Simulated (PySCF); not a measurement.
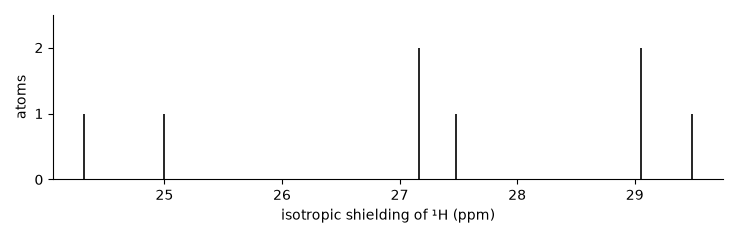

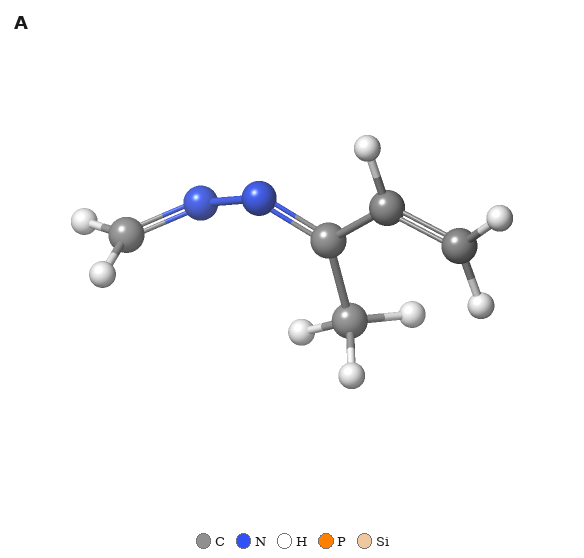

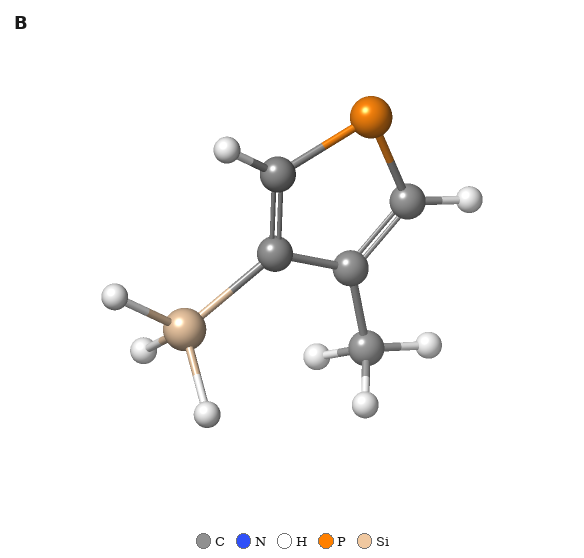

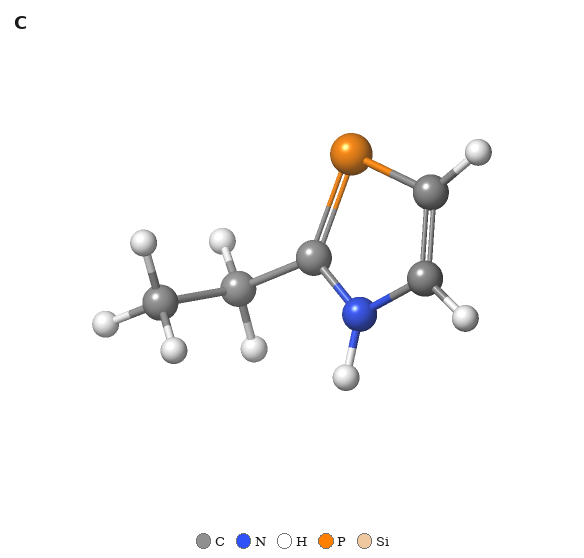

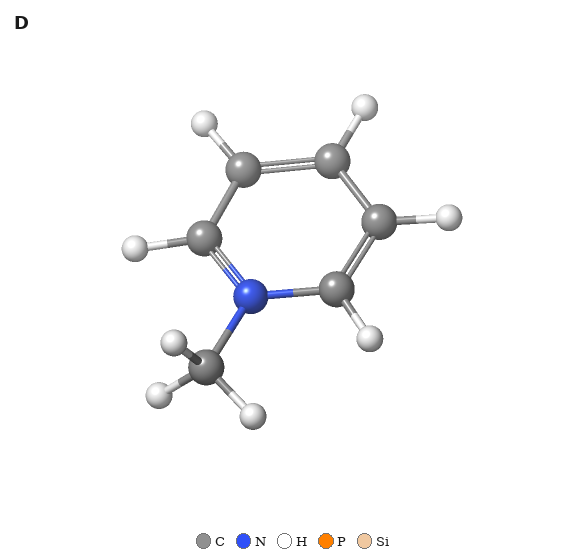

The sticks are computed shieldings of one of the molecules, for one fixed geometry (GFN2-xTB) with near-equal lines merged to their mean. Low shielding means a high chemical shift. Method: GIAO PBE0/pcSseg-1 NMR shielding, non-relativistic, gas phase (PySCF 2.14.0).

### Match the spectrum to a structure.

B, `Cc1c[p-]cc1[SiH3]`. Its 8 H atoms give lines at 24.31, 25.00, 27.17 (2 atoms), 27.48, 29.05 (2 atoms), 29.49 ppm.

The geometry is semi-empirical. Around P, Si such bond lengths and angles can be off by a tenth of an ångström or more and by several degrees, and values that hang on the shape move with them.

Run times: 4 timed runs behind this (PBE0/pcSseg-1 NMR shielding; inputs of 15 atoms) took 17 to 19 s of wall time each, on one thread (processor not recorded).
